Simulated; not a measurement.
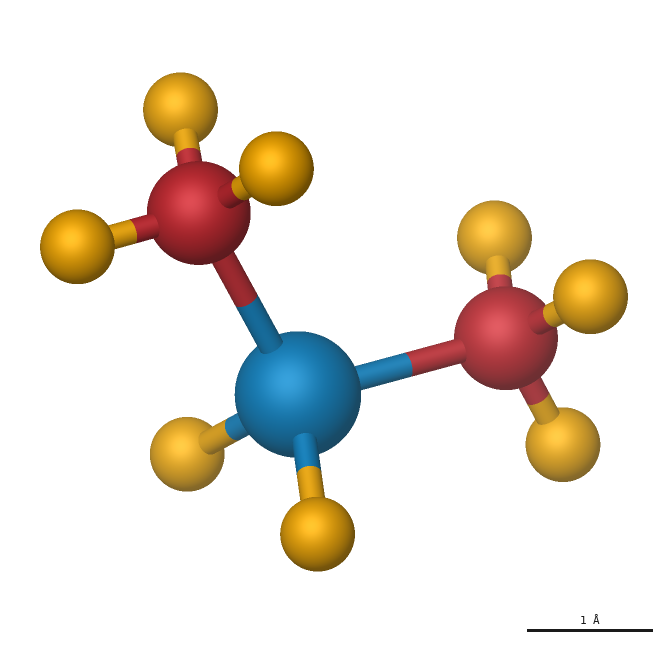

Source: calculation with the program.

Colours: silicon blue, hydrogen orange, carbon red.

Q: What is the molecular formula?

A: C2H8Si, 11 atoms: 2 carbon, 8 hydrogen and 1 silicon.

Q: Count the bonded pairs by element.

A: 6 C–H, 2 Si–H, 2 C–Si. Sticks follow a distance rule.

Q: How many sets of symmetry-equivalent atoms are there?

A: 5: 1 Si, 2 H, 2 C, 4 H, 2 H.

Q: Give the symmetry (Schoenflies symbol).

A: C2v.

Time and hardware: the PBE0-D4/def2-TZVP relaxation behind this (11 atoms in its input) needed 2.3 s of wall time on 8 threads of Arm Neoverse V1. The host was shared with other jobs. The program was a development build.
